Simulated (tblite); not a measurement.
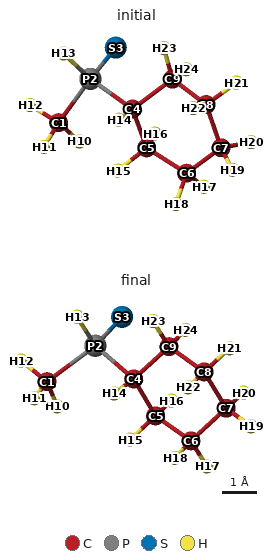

The structure of C₇H₁₅PS before (top) and after (bottom) a relaxation, at one scale.

A ball-and-stick model, seen at a tilt.

Computed with GFN2-xTB geometry optimisation, gas phase (tblite 0.8.0). 

Question: What changed between the two?

Answer: H19 moves most after the best rigid fit: 0.70 Å. By element the largest moves are H 0.70 Å, S 0.64 Å, C 0.43 Å, P 0.34 Å. Among the contacts that change: P2–S3 1.720 → 1.930 Å, C5–C6 1.480 → 1.526 Å, C1–H12 1.127 → 1.090 Å, C6–C7 1.489 → 1.526 Å. Bond angles that change, for instance: C1–P2–H13 112.4° → 101.0°, C1–P2–S3 106.0° → 114.8°, C4–P2–H13 108.6° → 100.4°. Among other motions, torsion angles change about C6–C7 by about 45°, C5–C6 by about 30°, C7–C8 by about 30°. The energy falls by 52.1 kcal/mol in 119 geometry steps.
